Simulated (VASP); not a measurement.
Workfunction calculation of Cu (part 1 of 2)

Cu (slab, 9 atoms in the cell), computed with Kohn-Sham DFT of a periodic cell, r2SCAN, VASP PAW PBE potentials, recommended, no spin polarisation (VASP 6.6.1).

The run did not end well.

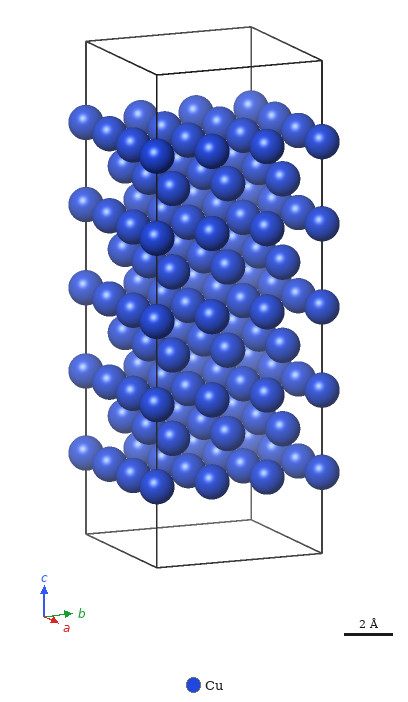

Figure 1. The input geometry (spheres-only view of the 3 × 3 repeat of the cell, with the vacuum cut short, seen slightly off an axis).

## INCAR
```
SYSTEM = Cu
PREC = Accurate
ENCUT = 520
EDIFF = 1E-6
ISMEAR = 1
SIGMA = 0.2
LREAL = .FALSE.
LASPH = .TRUE.
NELM = 60
ALGO = Normal
ISIF = 2
LWAVE = .FALSE.
LCHARG = .TRUE.
METAGGA = R2SCAN
LMIXTAU = .TRUE.
LVHAR = .TRUE.
LVACPOTAV = .TRUE.
KPAR = 8
```

## KPOINTS
```
regular mesh
0
G
  18 18 1
  0 0 0
```

## POSCAR
```
Cu                                      
1.0
    2.5293209563      0.0000000000      0.0000000000
    0.0000000000      2.5293209563      0.0000000000
    0.0000000000      0.0000000000     29.3080000000
  Cu            
     9
Direct
     0.0000000000000000    0.0000000000000000    0.2567357232621452
     0.5000000000000000    0.5000000000000000    0.3160806099741307
     0.0000000000000000    1.0000000000000000    0.3775679482249680
     0.5000000000000000    0.5000000000000000    0.4388240278314887
     0.0000000000000000    0.0000000000000000    0.5000000000000000
     0.5000000000000000    0.5000000000000000    0.5611759721685112
     0.0000000000000000    0.0000000000000000    0.6224320517750321
     0.5000000000000000    0.5000000000000000    0.6839193900258694
     0.0000000000000000    0.0000000000000000    0.7432642767378549
```

Machine: 8 threads of AMD EPYC (Zen 5), 450 GiB of memory available, shared host.

Launch command:
```bash
cat potpaw_PBE.64/Cu/POTCAR > POTCAR
mpirun -np 8 vasp_std > vasp.out
```

## OSZICAR
```
N       E                     dE             d eps       ncg     rms          rms(c)
DAV:   1     0.898107296928E+03    0.89811E+03   -0.44730E+04  6498   0.258E+03
DAV:   2     0.212784978643E+02   -0.87683E+03   -0.85257E+03  6490   0.507E+02
DAV:   3    -0.112893415684E+03   -0.13417E+03   -0.12525E+03  6559   0.246E+02
DAV:   4    -0.118739307240E+03   -0.58459E+01   -0.57679E+01  7139   0.707E+01
DAV:   5    -0.118877078635E+03   -0.13777E+00   -0.13750E+00  7483   0.945E+00    0.229E+01
DAV:   6    -0.109409132198E+03    0.94679E+01   -0.10221E+02  7271   0.146E+02    0.118E+01
DAV:   7    -0.105631582460E+03    0.37775E+01   -0.18550E+01  7723   0.862E+01    0.388E+00
DAV:   8    -0.105152299528E+03    0.47928E+00   -0.51489E+00  8111   0.568E+01    0.124E+00
DAV:   9    -0.103076153469E+03    0.20761E+01   -0.10331E+00  9201   0.199E+01    0.188E+00
DAV:  10    -0.102400412210E+03    0.67574E+00   -0.33111E-01  7315   0.154E+01    0.130E+00
DAV:  11    -0.101101033642E+03    0.12994E+01   -0.23170E-01  7300   0.757E+00    0.245E-01
DAV:  12    -0.100733753122E+03    0.36728E+00   -0.27855E-02  8987   0.258E+00    0.166E-01
DAV:  13    -0.100166257994E+03    0.56750E+00   -0.19188E-02  7319   0.248E+00    0.181E-01
DAV:  14    -0.996868296152E+02    0.47943E+00   -0.76147E-03  7638   0.143E+00    0.210E-01
DAV:  15    -0.987600476688E+02    0.92678E+00   -0.15078E-02  9238   0.125E+00    0.386E-02
DAV:  16    -0.981467193243E+02    0.61333E+00   -0.13301E-02  7069   0.125E+00    0.103E-01
DAV:  17    -0.979616993899E+02    0.18502E+00   -0.21119E-03  7916   0.532E-01    0.143E-01
DAV:  18    -0.969327349580E+02    0.10290E+01   -0.54712E-02  7145   0.193E+00    0.812E-02
DAV:  19    -0.965539037312E+02    0.37883E+00   -0.12139E-02  7666   0.838E-01    0.857E-02
DAV:  20    -0.965480151248E+02    0.58886E-02   -0.68040E-05  7401   0.807E-02    0.852E-02
DAV:  21    -0.965751882822E+02   -0.27173E-01   -0.46935E-05  9446   0.657E-02    0.851E-02
DAV:  22    -0.963997093082E+02    0.17548E+00   -0.47610E-03  8616   0.572E-01    0.103E-01
DAV:  23    -0.957966959560E+02    0.60301E+00   -0.15651E-01  6544   0.275E+00    0.209E-01
DAV:  24    -0.957950984328E+02    0.15975E-02   -0.20397E-03  7330   0.475E-01    0.209E-01
DAV:  25    -0.957883749479E+02    0.67235E-02   -0.33593E-04  7352   0.132E-01    0.220E-01
DAV:  26    -0.959534858868E+02   -0.16511E+00   -0.11001E-01  6543   0.232E+00    0.300E-01
DAV:  27    -0.960344009546E+02   -0.80915E-01   -0.97366E-03  7297   0.914E-01    0.234E-01
DAV:  28    -0.960256286150E+02    0.87723E-02   -0.46464E-04  7035   0.215E-01    0.229E-01
DAV:  29    -0.960447726036E+02   -0.19144E-01   -0.92349E-04  8278   0.267E-01    0.229E-01
DAV:  30    -0.960890534817E+02   -0.44281E-01   -0.39670E-03  8234   0.593E-01    0.182E-01
DAV:  31    -0.960890722220E+02   -0.18740E-04   -0.26572E-04  7132   0.169E-01    0.183E-01
DAV:  32    -0.960869392638E+02    0.21330E-02   -0.55596E-05  8518   0.738E-02    0.170E-01
DAV:  33    -0.961015815570E+02   -0.14642E-01   -0.18645E-03  7778   0.354E-01    0.173E-01
DAV:  34    -0.961013487131E+02    0.23284E-03   -0.90710E-05  7641   0.944E-02    0.173E-01
DAV:  35    -0.961015694614E+02   -0.22075E-03   -0.54458E-05  7721   0.105E-01    0.154E-01
DAV:  36    -0.961010010129E+02    0.56845E-03   -0.29595E-03  7066   0.466E-01    0.108E-01
DAV:  37    -0.961047308003E+02   -0.37298E-02   -0.43916E-04  7307   0.264E-01    0.127E-01
DAV:  38    -0.961031002532E+02    0.16305E-02   -0.17599E-04  6550   0.108E-01    0.128E-01
DAV:  39    -0.961030121809E+02    0.88072E-04   -0.51123E-06  6685   0.252E-02    0.130E-01
DAV:  40    -0.961028629540E+02    0.14923E-03   -0.45239E-06  6181   0.355E-02    0.132E-01
DAV:  41    -0.961009664954E+02    0.18965E-02   -0.69952E-04  8635   0.303E-01    0.152E-01
DAV:  42    -0.961008200535E+02    0.14644E-03   -0.52826E-05  7063   0.811E-02    0.151E-01
DAV:  43    -0.961004413849E+02    0.37867E-03   -0.79182E-07  4461   0.127E-02    0.152E-01
DAV:  44    -0.960992078518E+02    0.12335E-02   -0.19132E-04  8656   0.127E-01    0.161E-01
DAV:  45    -0.960958764318E+02    0.33314E-02   -0.11670E-04  6904   0.870E-02    0.167E-01
DAV:  46    -0.960956517884E+02    0.22464E-03   -0.57812E-06  6982   0.261E-02    0.168E-01
DAV:  47    -0.960952637054E+02    0.38808E-03   -0.76278E-06  6971   0.404E-02    0.172E-01
DAV:  48    -0.960934797715E+02    0.17839E-02   -0.12242E-04  7120   0.921E-02    0.179E-01
DAV:  49    -0.960934612333E+02    0.18538E-04   -0.46985E-06  6737   0.238E-02    0.179E-01
DAV:  50    -0.960932667435E+02    0.19449E-03   -0.58795E-06  6998   0.377E-02    0.173E-01
DAV:  51    -0.960927712328E+02    0.49551E-03   -0.25337E-05  6790   0.422E-02    0.172E-01
DAV:  52    -0.960927505631E+02    0.20670E-04   -0.17460E-06  4289   0.171E-02    0.171E-01
DAV:  53    -0.960927648500E+02   -0.14287E-04   -0.29795E-07  3579   0.658E-03    0.171E-01
DAV:  54    -0.960931301269E+02   -0.36528E-03   -0.93870E-06  7172   0.388E-02    0.171E-01
DAV:  55    -0.960934192986E+02   -0.28917E-03   -0.10666E-05  8364   0.497E-02    0.171E-01
DAV:  56    -0.960920521807E+02    0.13671E-02   -0.16920E-04  9174   0.143E-01    0.169E-01
DAV:  57    -0.960920240688E+02    0.28112E-04   -0.27534E-05  9818   0.574E-02    0.173E-01
DAV:  58    -0.960920217233E+02    0.23455E-05   -0.18187E-06  4899   0.138E-02    0.173E-01
DAV:  59    -0.960918741002E+02    0.14762E-03   -0.33882E-07  3873   0.786E-03    0.173E-01
DAV:  60    -0.960917724064E+02    0.10169E-03   -0.19171E-06  4256   0.308E-02
   1 F= -.96091772E+02 E0= -.96088758E+02  d E =-.904234E-02
```

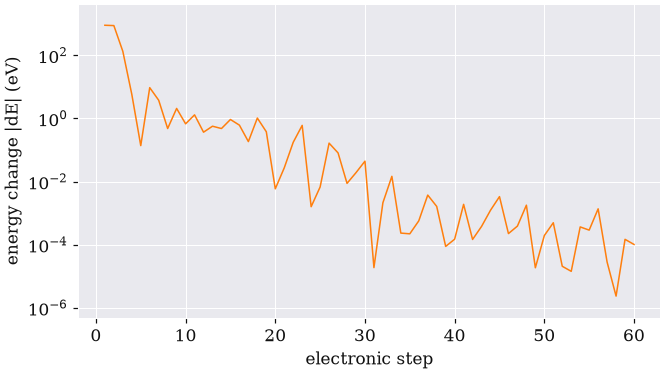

Figure 2. Convergence of the self-consistent field: energy change |dE| against the electronic step. It takes 60 electronic steps. The density is held fixed in the first few steps, and dE rises again when its update begins.

## Parts of OUTCAR
```
SYSTEM = Cu
   PREC = Accurate
   ENCUT = 520
   EDIFF = 1E-6
   ISMEAR = 1
   LREAL = .FALSE.
   LASPH = .TRUE.
   NELM = 60
   ISIF = 2
   METAGGA = R2SCAN

 ion  position               nearest neighbor table
   1  0.000  0.000  0.257-   2 2.49   2 2.49   2 2.49   2 2.49
   2  0.500  0.500  0.316-   1 2.49   1 2.49   1 2.49   1 2.49   3 2.54   3 2.54   3 2.54   3 2.54

   3  0.000  0.000  0.378-   4 2.53   4 2.53   4 2.53   4 2.53   2 2.54   2 2.54   2 2.54   2 2.54

   4  0.500  0.500  0.439-   5 2.53   5 2.53   5 2.53   5 2.53   3 2.53   3 2.53   3 2.53   3 2.53

   5  0.000  0.000  0.500-   4 2.53   6 2.53   4 2.53   6 2.53   4 2.53   6 2.53   4 2.53   6 2.53

   6  0.500  0.500  0.561-   5 2.53   5 2.53   5 2.53   5 2.53   7 2.53   7 2.53   7 2.53   7 2.53

   7  0.000  0.000  0.622-   6 2.53   6 2.53   6 2.53   6 2.53   8 2.54   8 2.54   8 2.54   8 2.54

   8  0.500  0.500  0.684-   9 2.49   9 2.49   9 2.49   9 2.49   7 2.54   7 2.54   7 2.54   7 2.54

   9  0.000  0.000  0.743-   8 2.49   8 2.49   8 2.49   8 2.49

  LATTYP: Found a simple tetragonal cell.
 ALAT       =     2.5293209563
 C/A-ratio  =    11.5872997166

  Lattice vectors:

 A1 = (   2.5293209563,   0.0000000000,   0.0000000000)
 A2 = (   0.0000000000,   2.5293209563,   0.0000000000)
 A3 = (   0.0000000000,   0.0000000000,  29.3080000000)

Analysis of symmetry for initial positions (statically):
=====================================================================
 Subroutine PRICEL returns:
 Original cell was already a primitive cell.

 Routine SETGRP: Setting up the symmetry group for a
 simple tetragonal supercell.

 Subroutine GETGRP returns: Found 16 space group operations
 (whereof 16 operations were pure point group operations)
 out of a pool of 16 trial point group operations.

The static configuration has the point symmetry D_4h.

Analysis of symmetry for dynamics (positions and initial velocities):
=====================================================================
 Subroutine PRICEL returns:
 Original cell was already a primitive cell.

 Routine SETGRP: Setting up the symmetry group for a
 simple tetragonal supercell.

 Subroutine GETGRP returns: Found 16 space group operations
 (whereof 16 operations were pure point group operations)
 out of a pool of 16 trial point group operations.

The dynamic configuration has the point symmetry D_4h.

 Subroutine INISYM returns: Found 16 space group operations
 (whereof 16 operations are pure point group operations),
 and found     1 'primitive' translations

----------------------------------------------------------------------------------------

                                     Primitive cell

  volume of cell :     187.4969

  direct lattice vectors                    reciprocal lattice vectors
     2.529320956  0.000000000  0.000000000     0.395363031  0.000000000  0.000000000
     0.000000000  2.529320956  0.000000000     0.000000000  0.395363031  0.000000000
     0.000000000  0.000000000 29.308000000     0.000000000  0.000000000  0.034120377

  length of vectors
     2.529320956  2.529320956 29.308000000     0.395363031  0.395363031  0.034120377

  position of ions in fractional coordinates (direct lattice)
     0.000000000  0.000000000  0.256735723
     0.500000000  0.500000000  0.316080610
     0.000000000  0.000000000  0.377567948
     0.500000000  0.500000000  0.438824028
     0.000000000  0.000000000  0.500000000
     0.500000000  0.500000000  0.561175972
     0.000000000  0.000000000  0.622432052
     0.500000000  0.500000000  0.683919390
     0.000000000  0.000000000  0.743264277

  ion indices of the primitive-cell ions
   primitive index   ion index
                 1           1
                 2           2
                 3           3
                 4           4
                 5           5
                 6           6
                 7           7
                 8           8
                 9           9

----------------------------------------------------------------------------------------

 KPOINTS: regular mesh

Automatic generation of k-mesh.
 Grid dimensions read from file:
 generate k-points for:   18   18    1

 Generating k-lattice:

  Cartesian coordinates                     Fractional coordinates (reciprocal lattice)
     0.021964613  0.000000000  0.000000000     0.055555556  0.000000000  0.000000000
     0.000000000  0.021964613  0.000000000     0.000000000  0.055555556  0.000000000
     0.000000000  0.000000000  0.034120377     0.000000000  0.000000000  1.000000000

  Length of vectors
     0.021964613  0.021964613  0.034120377

  Shift w.r.t. Gamma in fractional coordinates (k-lattice)
     0.000000000  0.000000000  0.000000000

 Subroutine IBZKPT returns following result:
 ===========================================

 Found     55 irreducible k-points:

 Following reciprocal coordinates:
            Coordinates               Weight
  0.000000  0.000000  0.000000      1.000000
  0.055556  0.000000  0.000000      4.000000
  0.111111  0.000000  0.000000      4.000000
  0.166667  0.000000  0.000000      4.000000
  0.222222  0.000000  0.000000      4.000000
  0.277778  0.000000  0.000000      4.000000
  0.333333  0.000000  0.000000      4.000000
  0.388889  0.000000  0.000000      4.000000
  0.444444  0.000000  0.000000      4.000000
  0.500000  0.000000  0.000000      2.000000
  0.055556  0.055556  0.000000      4.000000
  0.111111  0.055556  0.000000      8.000000
  0.166667  0.055556  0.000000      8.000000
  0.222222  0.055556  0.000000      8.000000
  0.277778  0.055556  0.000000      8.000000
  0.333333  0.055556  0.000000      8.000000
  0.388889  0.055556  0.000000      8.000000
  0.444444  0.055556  0.000000      8.000000
  0.500000  0.055556  0.000000      4.000000
  0.111111  0.111111  0.000000      4.000000
  0.166667  0.111111  0.000000      8.000000
  0.222222  0.111111  0.000000      8.000000
  0.277778  0.111111  0.000000      8.000000
  0.333333  0.111111  0.000000      8.000000
 [... further k-points ...]
   k-points           NKPTS =     55   k-points in BZ     NKDIM =     55   number of bands    NBANDS=     59
   number of dos      NEDOS =    301   number of ions     NIONS =      9
   total plane-waves  NPLWV =  89600
   dimension x,y,z NGX =    20 NGY =   20 NGZ =  224
   dimension x,y,z NGXF=    40 NGYF=   40 NGZF=  448
   ions per type =               9
   NGX,Y,Z   is equivalent  to a cutoff of  13.15, 13.15, 12.71 a.u.
   NGXF,Y,Z  is equivalent  to a cutoff of  26.29, 26.29, 25.41 a.u.
 SYSTEM =  Cu
   PREC   = accura    normal or accurate (medium, high low for compatibility)
   ISTART =      0    job   : 0-new  1-cont  2-samecut
   ICHARG =      2    charge: 1-file 2-atom 10-const
   ISPIN  =      1    spin polarized calculation?
   LNONCOLLINEAR =      F non collinear calculations
   LSORBIT =      F    spin-orbit coupling
   LASPH  =      T    aspherical Exc in radial PAW
   ENCUT  =  520.0 eV  38.22 Ry    6.18 a.u.   4.70  4.70 54.49*2*pi/ulx,y,z
   NELM   =     60;   NELMIN=  2; NELMDL= -5     # of ELM steps
   EDIFF  = 0.1E-05   stopping-criterion for ELM
   LREAL  =      F    real-space projection
   EDIFFG = 0.1E-04   stopping-criterion for IOM
   NSW    =      0    number of steps for IOM
   IBRION =     -1    ionic relax: 0-MD 1-quasi-New 2-CG
   NFREE  =      0    steps in history (QN), initial steepest desc. (CG)
   ISIF   =      2    stress and relaxation
   ISYM   =      2    0-nonsym 1-usesym 2-fastsym
   POTIM  = 0.5000    time-step for ionic-motion
   TEBEG  =    0.0;   TEEND  =   0.0 temperature during run
   PSTRESS=    0.0 pullay stress
   NELECT =      99.0000    total number of electrons
   NUPDOWN=      -1.0000    fix difference up-down
   EMIN   =  10.00;   EMAX   =-10.00  energy-range for DOS
   EFERMI =   0.00;   METHOD = LEGACY
   ISMEAR =     1;   SIGMA  =   0.20  broadening in eV -4-tet -1-fermi 0-gaus
   EFERMI_NEDOS =   21; number of points for ismear=-14 and -15
   IALGO  =     38    algorithm
   IMIX   =      4    mixing-type and parameters
     AMIX     =   0.40;   BMIX     =  1.00
     AMIX_MAG =   1.60;   BMIX_MAG =  1.00
  volume/ion in A,a.u.               =      20.83       140.59
  Fermi-wavevector in a.u.,A,eV,Ry     =   1.323189  2.500465 23.821476  1.750829
  Thomas-Fermi vector in A             =   2.452815
   LORBIT       =      0    0 simple, 1 ext, 2 COOP (PROOUT), +10 PAW based schemes
   METAGGA = R2SCAN    functional components
   LHFCALC =     F    Hartree Fock is set to
   AEXX    =    0.0000 exact exchange contribution
   IVDW    =     0    specifies the selected vdW correction
   LEPSILON=     F    determine dielectric tensor
   LRPA    =     F    only Hartree local field effects (RPA)
 non-spin polarized calculation
 Methfessel and Paxton  Order N= 1 SIGMA  =   0.20
  energy-cutoff  :      520.00
  volume of cell :      187.50
 maximum number of plane-waves:      5103
 NGX is ok and might be reduce to    20
   NGX =  9   NGY =  9   NGZ =109

 number of electron      98.9999946 magnetization

 Free energy of the ion-electron system (eV)
  ---------------------------------------------------
  ext. energy  EPLUGINS =         0.00000000
  ---------------------------------------------------
  free energy    TOTEN  =       -96.09177241 eV

  energy without entropy =      -96.08273007  energy(sigma->0) =      -96.08875829

 E-fermi :   2.1756     XC(G=0):  -8.3196     alpha+bet : -7.6102
```

Cost: the VASP run behind this lasted 12 min of wall time on 8 MPI ranks of AMD EPYC 9R45 (Zen 5). The machine was shared with other jobs.
